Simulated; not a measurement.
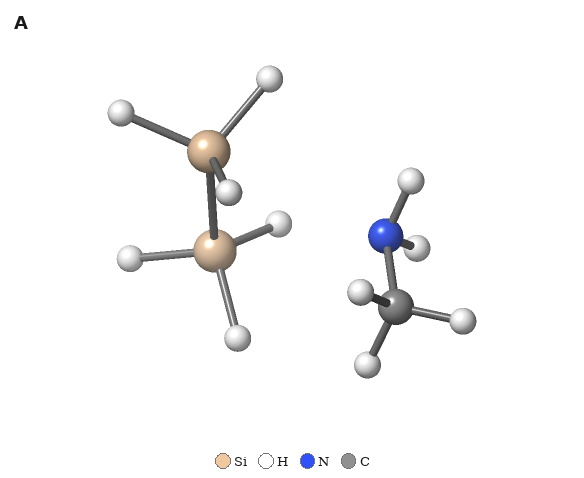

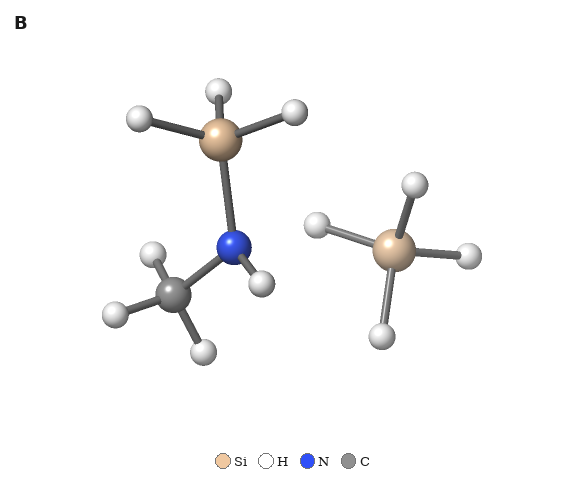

2 stationary structures of one formula. Geometries: PBE0-D4/def2-TZVP. Electronic energies: CCSD(T)/CBS (MP2 limit from def2-TZVPP and def2-QZVPP plus CCSD(T) − MP2), without zero-point energy. Each is one conformer, not always the lowest.

**Which is lowest in energy, and by how much?**

B is lowest (a minimum); A lies 0.369 eV above it (a minimum).

Give E(B) − E(A) in eV at these levels too: RHF-MP2 (frozen core)/def2-QZVPP; RHF-CCSD(T) (frozen core)/def2-SVP; PBE-D4/STO-3G; direct RPA on PBE orbitals (frozen core)/def2-TZVPP; B2PLYP (frozen core)/def2-TZVPP; ωB97M-V/def2-SVP; PBE0-D4/def2-TZVP; ωB97X-V/def2-TZVPP.

```csv
level,E(B) − E(A) (eV)
RHF-MP2 (frozen core)/def2-QZVPP,−0.455
RHF-CCSD(T) (frozen core)/def2-SVP,−0.310
PBE-D4/STO-3G,−0.138
direct RPA on PBE orbitals (frozen core)/def2-TZVPP,−0.401
B2PLYP (frozen core)/def2-TZVPP,−0.400
ωB97M-V/def2-SVP,−0.315
PBE0-D4/def2-TZVP,−0.235
ωB97X-V/def2-TZVPP,−0.345
```

Time and hardware: 16 of the runs behind this (inputs of 15 atoms) took 0.3 s to 2 min of wall time each (median 4 s), on 8 threads of Arm Neoverse V1. The hosts were shared with other jobs. The program was a development build.
